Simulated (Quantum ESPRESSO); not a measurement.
# SnCl2 (invented, CdI2 type): band edges, effective masses and transport, part 2 of 5

Aim: where do the bands of SnCl2 (invented, CdI2 type) have their extrema, how heavy are electrons and holes, and what Seebeck coefficient follows?

Quantum ESPRESSO 7.5; DFT PBEsol, scalar-relativistic, plane waves, PseudoDojo norm-conserving pseudopotentials.

So far, gap on the ground-state mesh (eV): step 2 (a first look on a coarse mesh) 2.25.

## Step 3: Relaxation

Gaps and masses hang on the geometry, which is therefore relaxed at this level first.

relax.in

```
&CONTROL
  calculation   = 'vc-relax'
  prefix        = 'x'
  outdir        = './tmp'
  pseudo_dir    = './pseudo'
  tprnfor       = .true.
  tstress       = .true.
  forc_conv_thr = 2.0d-05
  etot_conv_thr = 1.0d-07
  nstep         = 40
/
&SYSTEM
  ibrav       = 0
  nat         = 3
  ntyp        = 2
  ecutwfc     = 72.0
  occupations = 'fixed'
  nbnd        = 16
/
&ELECTRONS
  conv_thr         = 1.0d-11
  mixing_beta      = 0.7
  electron_maxstep = 100
/
&IONS
/
&CELL
  press_conv_thr = 0.1
/
ATOMIC_SPECIES
 Sn    118.7100  Sn.upf
 Cl     35.4500  Cl.upf
CELL_PARAMETERS angstrom
     3.903230287    0.000000000    0.000000000
    -1.951615144    3.380296586    0.000000000
     0.000000000    0.000000000    6.486970000
ATOMIC_POSITIONS crystal
 Sn     0.000000000   0.000000000   0.000000000
 Cl     0.333333333   0.666666667   0.245644000
 Cl     0.666666667   0.333333333   0.754356000
K_POINTS automatic
 9 9 4 0 0 0
```

Started as:

```bash
$ OMP_NUM_THREADS=1 mpirun -n 4 pw.x -nk 4 -in relax.in > relax.out
```

Output:

```text
[banner, memory and clock lines left out]
Program PWSCF v.7.5

     Message from routine setup:
     using ibrav=0 with symmetry is DISCOURAGED, use correct ibrav instead

     G-vector sticks info

     bravais-lattice index     =            0
     lattice parameter (alat)  =       7.3760  a.u.
     unit-cell volume          =     577.5871 (a.u.)^3
     number of atoms/cell      =            3
     number of atomic types    =            2
     number of electrons       =        28.00
     number of Kohn-Sham states=           16
     kinetic-energy cutoff     =      72.0000  Ry
     charge density cutoff     =     288.0000  Ry
     scf convergence threshold =      1.0E-11
     mixing beta               =       0.7000
     number of iterations used =            8  plain     mixing
     energy convergence thresh.=      1.0E-07
     force convergence thresh. =      2.0E-05
     press convergence thresh. =      1.0E-01
     Exchange-correlation= PBESOL
                           (   1   4  10   8   0   0   0)
     nstep                     =           40

     celldm(1)=   7.376036  celldm(2)=   0.000000  celldm(3)=   0.000000
     celldm(4)=   0.000000  celldm(5)=   0.000000  celldm(6)=   0.000000

     crystal axes: (cart. coord. in units of alat)
               a(1) = (   1.000000   0.000000   0.000000 )
               a(2) = (  -0.500000   0.866025   0.000000 )
               a(3) = (   0.000000   0.000000   1.661949 )

     reciprocal axes: (cart. coord. in units 2 pi/alat)
               b(1) = (  1.000000  0.577350 -0.000000 )
               b(2) = (  0.000000  1.154701  0.000000 )
               b(3) = (  0.000000 -0.000000  0.601703 )

     PseudoPot. # 1 for Sn read from file:
     ./pseudo/Sn.upf
     Pseudo is Norm-conserving + core correction, Zval = 14.0
     Using radial grid of 1628 points,  6 beta functions with:
                l(1) =   0
                l(2) =   0
                l(3) =   1
                l(4) =   1
                l(5) =   2
                l(6) =   2

     PseudoPot. # 2 for Cl read from file:
     ./pseudo/Cl.upf
     Pseudo is Norm-conserving + core correction, Zval =  7.0
     Using radial grid of 1028 points,  6 beta functions with:
                l(1) =   0
                l(2) =   0
                l(3) =   1
                l(4) =   1
                l(5) =   2
                l(6) =   2

     atomic species   valence    mass     pseudopotential
     Sn               14.00   118.71000     Sn( 1.00)
     Cl                7.00    35.45000     Cl( 1.00)

     12 Sym. Ops., with inversion, found

   Cartesian axes

     site n.     atom                  positions (alat units)
         1        Sn     tau(   1) = (   0.0000000   0.0000000   0.0000000  )
         2        Cl     tau(   2) = (  -0.0000000   0.5773503   0.4082478  )
         3        Cl     tau(   3) = (   0.5000000   0.2886751   1.2537013  )

     number of k points=    43
                       cart. coord. in units 2pi/alat
        k(    1) = (   0.0000000   0.0000000   0.0000000), wk =   0.0061728
        k(    2) = (   0.0000000   0.0000000   0.1504258), wk =   0.0123457
        k(    3) = (   0.0000000   0.0000000  -0.3008516), wk =   0.0061728
        k(    4) = (   0.0000000   0.1283001   0.0000000), wk =   0.0370370
        k(    5) = (   0.0000000   0.1283001   0.1504258), wk =   0.0370370
        k(    6) = (   0.0000000   0.1283001  -0.3008516), wk =   0.0370370
        k(    7) = (   0.0000000   0.2566001   0.0000000), wk =   0.0370370
        k(    8) = (   0.0000000   0.2566001   0.1504258), wk =   0.0370370
        k(    9) = (   0.0000000   0.2566001  -0.3008516), wk =   0.0370370
        k(   10) = (   0.0000000   0.3849002   0.0000000), wk =   0.0370370
        k(   11) = (   0.0000000   0.3849002   0.1504258), wk =   0.0370370
        k(   12) = (   0.0000000   0.3849002  -0.3008516), wk =   0.0370370
        k(   13) = (   0.0000000   0.5132002   0.0000000), wk =   0.0370370
        k(   14) = (   0.0000000   0.5132002   0.1504258), wk =   0.0370370
        k(   15) = (   0.0000000   0.5132002  -0.3008516), wk =   0.0370370
        k(   16) = (   0.1111111   0.1924501   0.0000000), wk =   0.0370370
[...]
Dense  grid:    47623 G-vectors     FFT dimensions: (  40,  40,  72)

     Initial potential from superposition of free atoms

     starting charge      27.9986, renormalised to      28.0000
     Starting wfcs are   17 randomized atomic wfcs

     per-process dynamical memory:    51.4 Mb

     Self-consistent Calculation

     iteration #  1     ecut=    72.00 Ry     beta= 0.70
     Davidson diagonalization with overlap
     ethr =  1.00E-02,  avg # of iterations =  2.4

     Threshold (ethr) on eigenvalues was too large:
     Diagonalizing with lowered threshold

     Davidson diagonalization with overlap
     ethr =  3.91E-04,  avg # of iterations =  3.3

     total energy              =    -222.85018579 Ry
     estimated scf accuracy    <       0.09267232 Ry

     iteration #  2     ecut=    72.00 Ry     beta= 0.70
     Davidson diagonalization with overlap
     ethr =  3.31E-04,  avg # of iterations =  2.7

     total energy              =    -222.87119024 Ry
     estimated scf accuracy    <       0.08647006 Ry

     iteration #  3     ecut=    72.00 Ry     beta= 0.70
     Davidson diagonalization with overlap
     ethr =  3.09E-04,  avg # of iterations =  2.0

     total energy              =    -222.88967738 Ry
     estimated scf accuracy    <       0.00090757 Ry

     iteration #  4     ecut=    72.00 Ry     beta= 0.70
     Davidson diagonalization with overlap
     ethr =  3.24E-06,  avg # of iterations =  5.6

     total energy              =    -222.88996006 Ry
     estimated scf accuracy    <       0.00012012 Ry

     iteration #  5     ecut=    72.00 Ry     beta= 0.70
     Davidson diagonalization with overlap
     ethr =  4.29E-07,  avg # of iterations =  2.0

     total energy              =    -222.88997588 Ry
     estimated scf accuracy    <       0.00000323 Ry

     iteration #  6     ecut=    72.00 Ry     beta= 0.70
     Davidson diagonalization with overlap
     ethr =  1.15E-08,  avg # of iterations =  3.9

     total energy              =    -222.88997727 Ry
     estimated scf accuracy    <       0.00000048 Ry

     iteration #  7     ecut=    72.00 Ry     beta= 0.70
     Davidson diagonalization with overlap
     ethr =  1.72E-09,  avg # of iterations =  2.1

     total energy              =    -222.88997737 Ry
     estimated scf accuracy    <          5.5E-09 Ry

     iteration #  8     ecut=    72.00 Ry     beta= 0.70
     Davidson diagonalization with overlap
[...]
2        Cl     tau(   2) = (  -0.0000000   0.6171381   0.3867348  )
         3        Cl     tau(   3) = (   0.5344572   0.3085690   1.1901221  )

     number of k points=    43
                       cart. coord. in units 2pi/alat
[...]
k(   36) = (   0.3118428   0.5401277  -0.3170865), wk =   0.0123457
        k(   37) = (  -0.0000000   0.1200284  -0.1585432), wk =   0.0370370
        k(   38) = (  -0.0000000   0.2400567  -0.1585432), wk =   0.0370370
        k(   39) = (  -0.0000000   0.3600851  -0.1585432), wk =   0.0370370
        k(   40) = (  -0.0000000   0.4801135  -0.1585432), wk =   0.0370370
        k(   41) = (  -0.1039476   0.3000709  -0.1585432), wk =   0.0740741
        k(   42) = (  -0.1039476   0.4200993  -0.1585432), wk =   0.0740741
        k(   43) = (  -0.2078952   0.4801135  -0.1585432), wk =   0.0740741

     Dense  grid:    51639 G-vectors     FFT dimensions: (  45,  45,  64)

     Initial potential from superposition of free atoms

     starting charge      27.9986, renormalised to      28.0000
     Starting wfcs are   17 randomized atomic wfcs

     per-process dynamical memory:    55.3 Mb

     Self-consistent Calculation

[...]
total energy              =    -222.90131835 Ry
[...]
iteration #  7     ecut=    72.00 Ry     beta= 0.70
     Davidson diagonalization with overlap
     ethr =  1.53E-09,  avg # of iterations =  2.5

     total energy              =    -222.90131845 Ry
     estimated scf accuracy    <       0.00000005 Ry

     iteration #  8     ecut=    72.00 Ry     beta= 0.70
     Davidson diagonalization with overlap
     ethr =  1.73E-10,  avg # of iterations =  2.5

     total energy              =    -222.90131846 Ry
     estimated scf accuracy    <          8.1E-09 Ry

     iteration #  9     ecut=    72.00 Ry     beta= 0.70
     Davidson diagonalization with overlap
     ethr =  2.89E-11,  avg # of iterations =  2.3

     total energy              =    -222.90131846 Ry
     estimated scf accuracy    <          3.3E-10 Ry

     iteration # 10     ecut=    72.00 Ry     beta= 0.70
     Davidson diagonalization with overlap
     ethr =  1.19E-12,  avg # of iterations =  3.3

     total energy              =    -222.90131846 Ry
     estimated scf accuracy    <          1.1E-10 Ry

     iteration # 11     ecut=    72.00 Ry     beta= 0.70
     Davidson diagonalization with overlap
     ethr =  3.89E-13,  avg # of iterations =  2.8

     total energy              =    -222.90131846 Ry
     estimated scf accuracy    <          1.7E-11 Ry

     iteration # 12     ecut=    72.00 Ry     beta= 0.70
     Davidson diagonalization with overlap
     ethr =  1.00E-13,  avg # of iterations =  2.0

     total energy              =    -222.90131846 Ry
     estimated scf accuracy    <          3.6E-12 Ry

     iteration # 13     ecut=    72.00 Ry     beta= 0.70
     Davidson diagonalization with overlap
     ethr =  1.00E-13,  avg # of iterations =  1.8

     total energy              =    -222.90131846 Ry
     estimated scf accuracy    <          4.4E-13 Ry

     iteration # 14     ecut=    72.00 Ry     beta= 0.70
     Davidson diagonalization with overlap
     ethr =  1.00E-13,  avg # of iterations =  1.0

     End of self-consistent calculation

[...]
k =-0.0000-0.0000-0.3171 (  6488 PWs)   bands (ev):

[...]
k =-0.0000 0.1200 0.0000 (  6465 PWs)   bands (ev):

[...]
k =-0.0000 0.1200 0.1585 (  6471 PWs)   bands (ev):

[...]
k =-0.0000 0.2401 0.0000 (  6450 PWs)   bands (ev):

[...]
k =-0.0000 0.2401 0.1585 (  6476 PWs)   bands (ev):

[...]
k =-0.0000 0.3601 0.0000 (  6462 PWs)   bands (ev):

[...]
k =-0.0000 0.3601 0.1585 (  6465 PWs)   bands (ev):

[...]
k =-0.0000 0.4801 0.0000 (  6470 PWs)   bands (ev):

[...]
k =-0.0000 0.4801 0.1585 (  6447 PWs)   bands (ev):

[...]
k =-0.0000 0.4801-0.3171 (  6444 PWs)   bands (ev):

[...]
k = 0.1039 0.1800-0.3171 (  6488 PWs)   bands (ev):

[...]
k = 0.1039 0.3001-0.3171 (  6474 PWs)   bands (ev):

[...]
k = 0.1039 0.4201-0.3171 (  6444 PWs)   bands (ev):

[...]
k = 0.1039 0.5401 0.0000 (  6480 PWs)   bands (ev):

[...]
k = 0.1039 0.5401 0.1585 (  6450 PWs)   bands (ev):

[...]
k = 0.1039 0.5401-0.3171 (  6438 PWs)   bands (ev):

[...]
k = 0.2079 0.3601 0.0000 (  6449 PWs)   bands (ev):

[...]
k = 0.2079 0.3601 0.1585 (  6445 PWs)   bands (ev):

[...]
k = 0.2079 0.3601-0.3171 (  6458 PWs)   bands (ev):

[...]
k = 0.2079 0.4801 0.0000 (  6469 PWs)   bands (ev):

[...]
k = 0.2079 0.4801 0.1585 (  6452 PWs)   bands (ev):

[...]
k = 0.2079 0.4801-0.3171 (  6462 PWs)   bands (ev):

[...]
k = 0.3118 0.5401 0.0000 (  6480 PWs)   bands (ev):

[...]
k = 0.3118 0.5401 0.1585 (  6447 PWs)   bands (ev):

[...]
k = 0.3118 0.5401-0.3171 (  6468 PWs)   bands (ev):

[...]
k =-0.0000 0.1200-0.1585 (  6471 PWs)   bands (ev):

[...]
k =-0.0000 0.2401-0.1585 (  6476 PWs)   bands (ev):

[...]
k =-0.0000 0.3601-0.1585 (  6465 PWs)   bands (ev):

[...]
k =-0.0000 0.4801-0.1585 (  6447 PWs)   bands (ev):

   -17.4031 -17.3807 -17.3766 -17.3661 -17.3497 -11.0565 -10.8571  -3.2503
    -0.8686   0.0756   0.3691   1.0780   1.2143   2.7768   6.2536   7.9272

          k =-0.1039 0.3001-0.1585 (  6458 PWs)   bands (ev):

   -17.3917 -17.3822 -17.3765 -17.3679 -17.3567 -11.2144 -10.8804  -3.0055
    -0.4475   0.1448   0.5322   0.9797   1.3287   2.9728   6.3506   7.1635

          k =-0.1039 0.4201-0.1585 (  6456 PWs)   bands (ev):

   -17.3989 -17.3802 -17.3779 -17.3665 -17.3525 -11.0848 -10.8577  -3.1879
    -0.7712  -0.0097   0.3482   0.9763   1.2838   2.9485   6.4150   7.6336

          k =-0.2079 0.4801-0.1585 (  6452 PWs)   bands (ev):

   -17.3961 -17.3833 -17.3775 -17.3647 -17.3551 -10.9911 -10.8685  -3.2647
    -0.6940  -0.3428   0.1304   0.9519   1.2201   3.0478   6.9853   7.5854

     highest occupied, lowest unoccupied level (ev):     3.2281    5.2852

!    total energy              =    -222.90131846 Ry
     estimated scf accuracy    <          1.1E-14 Ry

     The total energy is the sum of the following terms:
     one-electron contribution =    -105.54572732 Ry
     hartree contribution      =      65.24251819 Ry
     xc contribution           =     -61.29021877 Ry
     ewald contribution        =    -121.30789055 Ry

     convergence has been achieved in  14 iterations

     Forces acting on atoms (cartesian axes, Ry/au):

     atom    1 type  1   force =     0.00000000    0.00000000    0.00000000
     atom    2 type  2   force =     0.00000000    0.00000000   -0.00000059
     atom    3 type  2   force =    -0.00000000   -0.00000000    0.00000059

     Total force =     0.000001     Total SCF correction =     0.000000
     SCF correction compared to forces is large: reduce conv_thr to get better values

     Computing stress (Cartesian axis) and pressure

          total   stress  (Ry/bohr**3)                   (kbar)     P=        2.10
   0.00002013   0.00000000  -0.00000000            2.96        0.00       -0.00
   0.00000000   0.00002013  -0.00000000            0.00        2.96       -0.00
   0.00000000   0.00000000   0.00000251            0.00        0.00        0.37

     XML data file, charge density, pseudopotentials, collected wavefunctions
```

Elapsed: 7.1 min, on 4 MPI ranks of Arm Neoverse V1, shared host; peak memory 0.11 GiB; 29 min of CPU time.

Relaxation path (22 of 26):

```csv
step,energy less that of the first step (eV),largest force (eV/Å),volume (Å³)
1,0.0000,0.4722,85.59
2,-0.0535,0.2589,87.50
3,-0.0892,0.0648,89.53
5,-0.1159,0.1951,93.20
6,-0.1230,0.2129,94.19
7,-0.1334,0.1956,95.38
8,-0.1427,0.1176,96.17
9,-0.1461,0.0419,95.78
11,-0.1469,0.0102,95.15
12,-0.1469,0.0105,95.09
13,-0.1469,0.0106,95.03
14,-0.1470,0.0106,94.93
15,-0.1470,0.0105,94.81
16,-0.1471,0.0103,94.66
18,-0.1473,0.0091,94.18
19,-0.1474,0.0079,93.79
20,-0.1476,0.0057,93.25
21,-0.1477,0.0017,92.56
22,-0.1477,0.0003,92.59
24,-0.1478,0.0001,92.78
25,-0.1478,0.0000,92.79
26,-0.1543,0.0000,92.79
```

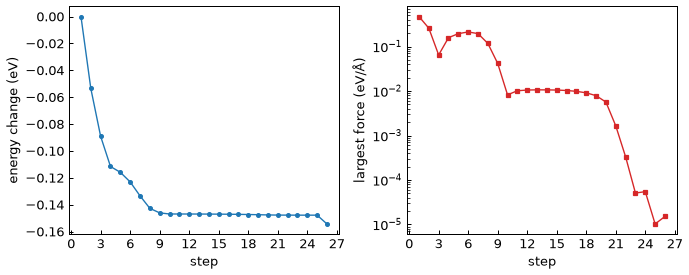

Energy and largest force along the relaxation.

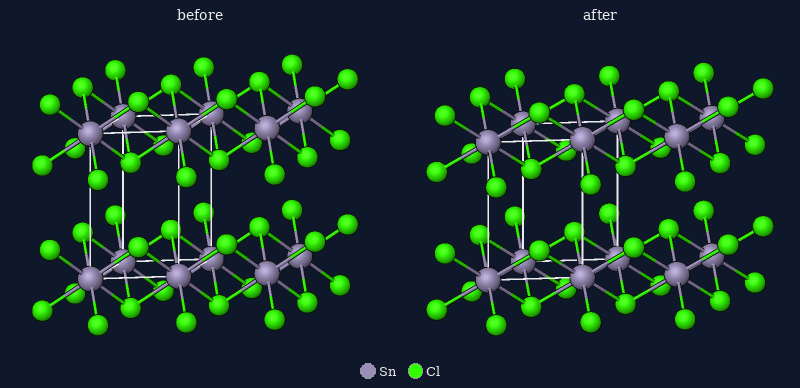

The structure before and after the relaxation, drawn at the same scale.

```csv
"conventional cell, symmetrised",before,after,change
a (Å),3.903,4.172,+6.9 %
b (Å),3.903,4.172,+6.9 %
c (Å),6.487,6.155,-5.1 %
volume (Å³/atom),28.53,30.93,+8.4 %
```

The relaxed structure:

```cif
data_structure
_symmetry_space_group_name_H-M 'P 1'
_symmetry_Int_Tables_number 1
_cell_length_a 4.1722
_cell_length_b 4.1722
_cell_length_c 6.1548
_cell_angle_alpha 90.000
_cell_angle_beta 90.000
_cell_angle_gamma 120.000
_cell_volume 92.79
loop_
_atom_site_label
_atom_site_type_symbol
_atom_site_fract_x
_atom_site_fract_y
_atom_site_fract_z
_atom_site_occupancy
Sn1 Sn 0.00000 0.00000 0.00000 1
Cl2 Cl 0.33333 0.66667 0.24526 1
Cl3 Cl 0.66667 0.33333 0.75474 1
```

Numbers from this step:

| Property | Result |
| --- | --- |
| free energy | -3032.7269 eV |
| energy per atom | -1010.9090 eV |
| volume per atom | 30.93 Å³ |
| pressure | 0.2097 GPa |
| gap on the ground-state mesh | 2.057 eV |

The relaxation ends with a largest force of 1.5e-5 eV/Å.

(Part 2 of 5 ends here.)

[Launcher and loader lines and one remark on files are left out of these logs.]

[Logs are printed without paths, hosts, clocks, repeated set-up lines and the standing remarks that a program may print on its own settings, such as how far it seeks lower states.]

[Hosts, paths, dates, database ids (printed as entryN), source tags and the programs' standing remarks are cut or masked in the printed files.]
